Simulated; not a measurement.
# 1T-SnS₂ monolayer: electron bands in an electric field

1T-SnS₂ monolayer; a = 3.666 Å in the plane. Calculated with the PBE functional (a plane-wave cutoff of 420 eV and 18 × 18 × 1 k-points). The field stands at right angles to the layer. Each panel has its zero at its own valence-band top.

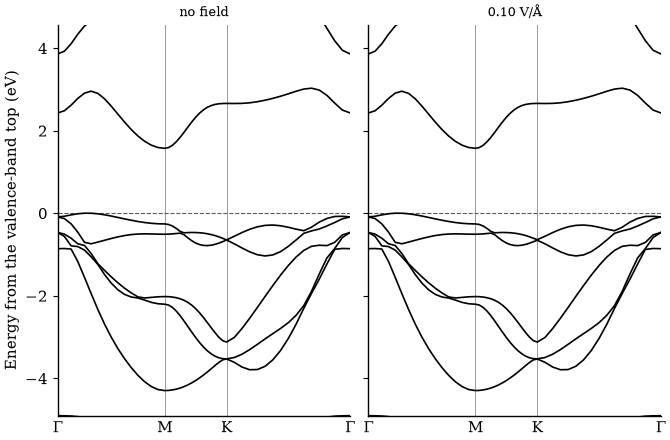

| field | gap on the path (eV) | smallest vertical gap (eV) | valence top | conduction bottom |
| --- | --- | --- | --- | --- |
| no field | 1.57 | 1.83 | between Γ and M (about 25 % of the way from Γ) | M |
| 0.10 V/Å | 1.57 | 1.83 | between Γ and M (about 25 % of the way from Γ) | M |

The gap on this path changes by less than 0.01 eV. Gaps from PBE tend to fall short of measured ones, often by a third or more. Spin–orbit coupling is left out.

What the underlying runs cost (PBE-D3(BJ), SnS2, 3 atoms, k-mesh 18×18×1, cutoff 420 eV), all on 2 threads of AMD EPYC 9R45 (Zen 5), shared host:

| run | wall time |
| --- | --- |
| SCF, bands and DOS | 3.8 s |
| SCF and bands | 4.1 s |
